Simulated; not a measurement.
## Electronic structure of C$_{2}$H$_{9}$AlSi in real space

```yaml
atoms:
  - { symbol: Al, position_ang: [0.5156, -0.0073, -1.1358] }
  - { symbol: Si, position_ang: [0.3498, -0.4232, 2.0223] }
  - { symbol: C, position_ang: [0.1248, -1.2141, 0.3499] }
  - { symbol: H, position_ang: [1.9504, -0.0759, -1.8212] }
  - { symbol: C, position_ang: [-0.8150, 1.2729, -1.7640] }
  - { symbol: H, position_ang: [-0.5605, 0.7486, 2.1650] }
  - { symbol: H, position_ang: [1.7447, 0.0798, 2.1788] }
  - { symbol: H, position_ang: [0.0759, -1.3528, 3.1533] }
  - { symbol: H, position_ang: [-0.9171, -1.5496, 0.2828] }
  - { symbol: H, position_ang: [0.7714, -2.0968, 0.2975] }
  - { symbol: H, position_ang: [-0.3977, 2.2841, -1.8078] }
  - { symbol: H, position_ang: [-1.7089, 1.3036, -1.1363] }
  - { symbol: H, position_ang: [-1.1332, 1.0306, -2.7842] }
```

The product side of a reaction path; geometry: PBE0-D4/def2-TZVP.

Method: RKS PBE0-D4/def2-TZVPP.

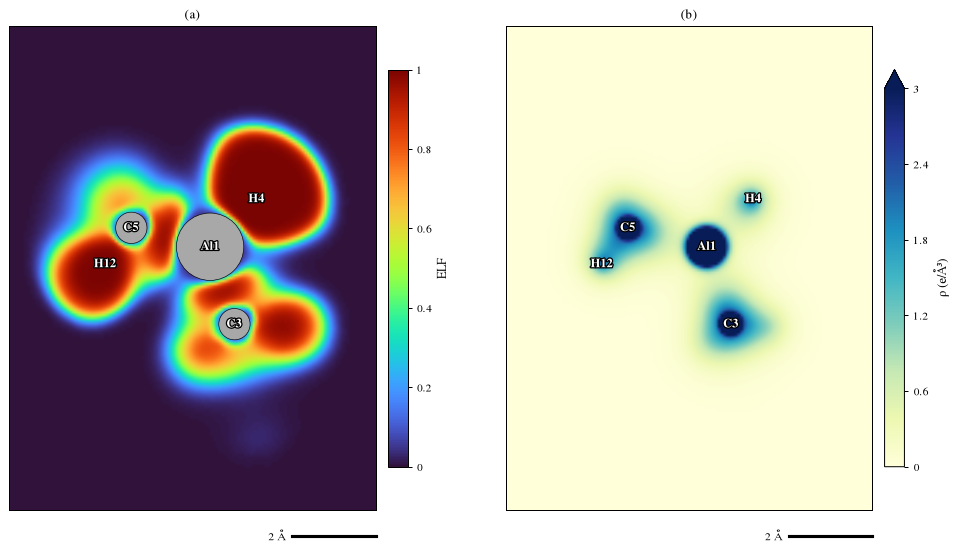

Figure 1. (a) electron localisation function; (b) total electron density on the plane of atoms C3, Al1 and H4. Grey discs cover the atomic cores in the ELF map.

Q: What does the map show?

A: The plane passes through Al, C and H nuclei. C–Al (1.95 Å): ρ is about 0.73 e/Å³ halfway; the ELF peaks at about 0.95 between the atoms (a polar covalent bond). C–H (1.09 Å): ρ is about 1.9 e/Å³ halfway; the ELF climbs to about 1 towards the hydrogen, as it does in any bond to H: a covalent bond by its length. Al–H (1.59 Å): the density is about 0.55 e/Å³ at the midpoint; the ELF climbs to about 1 towards the hydrogen.

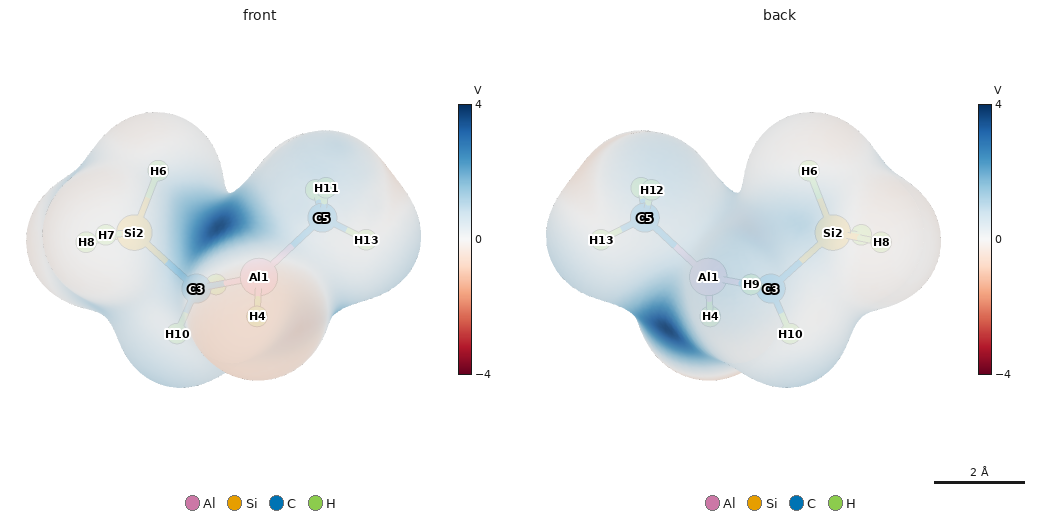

Figure 2. The electrostatic potential painted on the density surface at 0.002 e/bohr³, seen from the front and from behind; red is negative and blue positive.

Q: Describe the electrostatic potential map.

A: The most negative region (about −0.6 V, or −14 kcal/mol for a unit charge) lies over H4, the most positive (about +3.5 V, or +81 kcal/mol for a unit charge) over Al1.

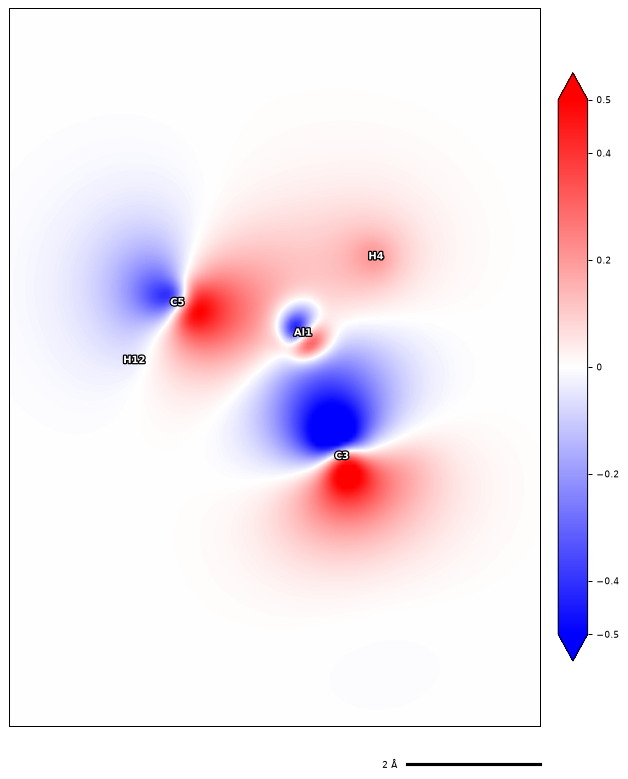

Figure 3. One frontier orbital on the plane of atoms H4, Al1 and C5 (values in Å⁻³ᐟ²; the overall sign is arbitrary).

Q: Which orbital is it: HOMO or LUMO?

A: The HOMO, at −7.82 eV. By Hirshfeld shares it lies mainly on C3 (about 35 %), Al1 (about 20 %), C5 (about 15 %), Si2 (about 10 %) and H8 (about 5 %).

Time and hardware: a run of the PBE0-D4/def2-TZVPP calculation behind this (13 atoms in its input) needed 5 s on 4 threads of Arm Neoverse N1. Launch command: `dft run in.yaml --threads 4 --pin off --events-out ev --progress --plain --max-ram 9574MiB`. The host was shared, so the time is rough. The program was a development build.
